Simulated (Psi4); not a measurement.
# SnHClOF2 (SMILES [OH][Sn]([F])([F])[Cl]): B3LYP/def2-SVP (core potential, sweep point 8)

Aim: the vertical singlet–triplet gap of SnHClOF2 at B3LYP/def2-SVP (core potential, sweep point 8), from 2 runs. 

The calculation is run with Psi4 1.11.

2 further runs of the same task are left out: 2 set aside as unsound or not needed. Runs told in other sessions of the task aren't counted.

**1. The molecule**

SnHClOF2: 6 atoms, total charge 0, spin state singlet. SMILES: `[OH][Sn]([F])([F])[Cl]`. Geometry: relaxed at PBE0-D4/def2-TZVP. This is one conformer, not always the lowest.

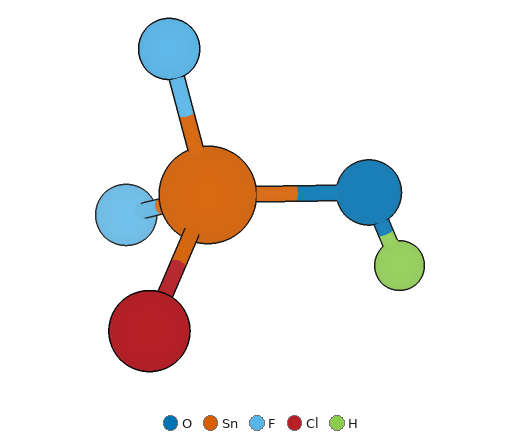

Viewed from a chosen angle; oxygen blue, tin orange, fluorine blue, chlorine red, hydrogen green.

**2. The energy at B3LYP/def2-SVP (core potential, sweep point 8)**

clf2hosn.in

```
memory 1600 MB

molecule {
  O     -0.87683292     0.53649325     2.78980268
  Sn     0.47696687    -0.33202488    -0.46770722
  F      3.74638204    -1.61855043     0.10714747
  F     -1.40463343    -2.99918433    -1.92695373
  Cl     0.62247579     2.91131207    -3.29643825
  H     -2.48498985     1.38063391     2.70703267
  units au
  symmetry c1
}

set {
  basis def2-SVP
  puream true
  scf_type pk
  dft_radial_points 99
  dft_spherical_points 590
}

energy_value, wavefunction = energy("b3lyp", return_wfn=True)
```

Run with:

```console
$ psi4 -i clf2hosn.in -o clf2hosn.out -n 1
```

clf2hosn.out:

```text
[...]
    !!!  WARNING: ECP capability is in beta. Please check occupations closely.  !!!
[...]
  Running in c1 symmetry.
[...]
  Nuclear repulsion =  367.174480055601464
[...]
  Multiplicity = 1
[...]
  Nalpha       = 33
  Nbeta        = 33
[...]
    Number of basis functions: 91
[...]
   @RKS iter   1:  -949.51496102413250   -1.51826e+00   1.00559e-02 ADIIS/DIIS
[...]
   @RKS iter  10:  -949.82067126264349   -1.09521e-08   4.01960e-07 DIIS
[...]
    Orbital Energies [Eh]
    ---------------------
    Doubly Occupied:
       1A   -101.532525     2A    -24.677016     3A    -24.674477
       4A    -19.176374     5A     -9.487098     6A     -7.254529
       7A     -7.246823     8A     -7.246696     9A     -5.185650
      10A     -3.529382    11A     -3.528028    12A     -3.526929
      13A     -1.181388    14A     -1.169002    15A     -1.126983
      16A     -1.111068    17A     -1.110538    18A     -1.093465
      19A     -1.061459    20A     -0.988734    21A     -0.841072
      22A     -0.571118    23A     -0.498534    24A     -0.451772
      25A     -0.444947    26A     -0.421988    27A     -0.408250
      28A     -0.404703    29A     -0.403124    30A     -0.378052
      31A     -0.358897    32A     -0.355233    33A     -0.349019
[...]
  @RKS Final Energy:  -949.82067126264349
   => Energetics <=
    Nuclear Repulsion Energy =            367.1744800556014638
    One-Electron Energy =               -2126.4519729374574126
    Two-Electron Energy =                 871.2253475911755913
    DFT Exchange-Correlation Energy =     -61.7685259719630722
    Empirical Dispersion Energy =           0.0000000000000000
    VV10 Nonlocal Energy =                  0.0000000000000000
    Total Energy =                       -949.8206712626434864
[...]
 Multipole Moments:
 ------------------------------------------------------------------------------------
     Multipole            Electronic (a.u.)      Nuclear  (a.u.)        Total (a.u.)
 ------------------------------------------------------------------------------------
 L = 1.  Multiply by 2.5417464519 to convert [e a0] to [Debye]
 Dipole X            :          0.2543384           -0.9717046           -0.7173662
 Dipole Y            :        -10.4762344           11.2576314            0.7813970
 Dipole Z            :          7.9484448           -7.8134361            0.1350087
 Magnitude           :                                                    1.0693096
[...]
```

Run time: 9.9 s. Hardware: 1 thread of Intel Xeon at 2.60GHz (Ice Lake), shared host; peak memory 0.95 GiB.

**3. The triplet, same level**

job.inp

```
memory 1600 mb

molecule m {
  0 3
  O     -0.87683292     0.53649325     2.78980268
  Sn     0.47696687    -0.33202488    -0.46770722
  F      3.74638204    -1.61855043     0.10714747
  F     -1.40463343    -2.99918433    -1.92695373
  Cl     0.62247579     2.91131207    -3.29643825
  H     -2.48498985     1.38063391     2.70703267
  units au
  symmetry c1
}

set globals {
  reference uks
  puream true
  scf_type pk
  dft_radial_points 99
  dft_spherical_points 590
  maxiter 100
}

energy_value, wavefunction = energy('b3lyp/def2-SVP', return_wfn=True)
print_variables()
```

Run with:

```console
$ psi4 -i job.inp -o job.out -n 1
```

job.out:

```text
[...]
    !!!  WARNING: ECP capability is in beta. Please check occupations closely.  !!!
[...]
  Running in c1 symmetry.
[...]
  Nuclear repulsion =  367.174480055601464
[...]
  Multiplicity = 3
[...]
  Nalpha       = 34
  Nbeta        = 32
[...]
    Number of basis functions: 91
[...]
   @UKS iter   1:  -949.15554986563131   -1.15885e+00   1.14714e-02 ADIIS/DIIS
[...]
   @UKS iter  30:  -949.63146320487090   -9.16327e-09   8.29640e-07 DIIS
[...]
   @S^2 Observed:                2.007158539E+00
[...]
    Orbital Energies [Eh]
    ---------------------
    Alpha Occupied:
       1A   -101.553344     2A    -24.633296     3A    -24.632999
       4A    -19.258598     5A     -9.509583     6A     -7.278864
       7A     -7.271917     8A     -7.267121     9A     -5.135961
      10A     -3.481074    11A     -3.477587    12A     -3.475266
      13A     -1.139056    14A     -1.133626    15A     -1.118228
      16A     -1.063990    17A     -1.063336    18A     -1.060291
      19A     -1.026233    20A     -1.018111    21A     -0.869513
      22A     -0.604484    23A     -0.520011    24A     -0.475849
      25A     -0.452646    26A     -0.430213    27A     -0.418600
      28A     -0.398071    29A     -0.379500    30A     -0.377482
      31A     -0.374255    32A     -0.369490    33A     -0.365502
      34A     -0.164676
[...]
  @UKS Final Energy:  -949.63146320487090
   => Energetics <=
    Nuclear Repulsion Energy =            367.1744800556014638
    One-Electron Energy =               -2127.0718181139081935
    Two-Electron Energy =                 872.0400701499235083
    DFT Exchange-Correlation Energy =     -61.7741952964876333
    Empirical Dispersion Energy =           0.0000000000000000
    VV10 Nonlocal Energy =                  0.0000000000000000
    Total Energy =                       -949.6314632048708972
  UHF NO Occupations:
  HONO-2 :   32  A 1.9976897
  HONO-1 :   33  A 1.0000000
[...]
 Multipole Moments:
 ------------------------------------------------------------------------------------
     Multipole            Electronic (a.u.)      Nuclear  (a.u.)        Total (a.u.)
 ------------------------------------------------------------------------------------
 L = 1.  Multiply by 2.5417464519 to convert [e a0] to [Debye]
 Dipole X            :          0.0010585           -0.9717046           -0.9706462
 Dipole Y            :         -9.9435301           11.2576314            1.3141013
 Dipole Z            :          8.2835012           -7.8134361            0.4700651
 Magnitude           :                                                    1.6999933
[...]
```

Wall time 36 s (1 thread of Intel Xeon at 2.60GHz (Ice Lake), shared host); peak memory 0.95 GiB.

**4. Summary of results**

At B3LYP/def2-SVP (core potential, sweep point 8):

| quantity | value |
| --- | --- |
| singlet: total energy | -949.82067 Eh |
| singlet: dipole moment | 2.72 D |
| singlet: HOMO energy | -9.50 eV |
| singlet: LUMO energy | -2.96 eV |
| singlet: HOMO–LUMO gap | 6.54 eV |
| triplet: total energy | -949.63146 Eh |
| triplet: dipole moment | 4.32 D |
| triplet: HOMO energy (highest over α and β) | -4.48 eV |
| triplet: ⟨S²⟩ | 2.007 |
| vertical energy of the triplet above the singlet | 5.149 eV |

In words: At this shape the triplet lies 5.15 eV (119 kcal/mol) above the singlet.
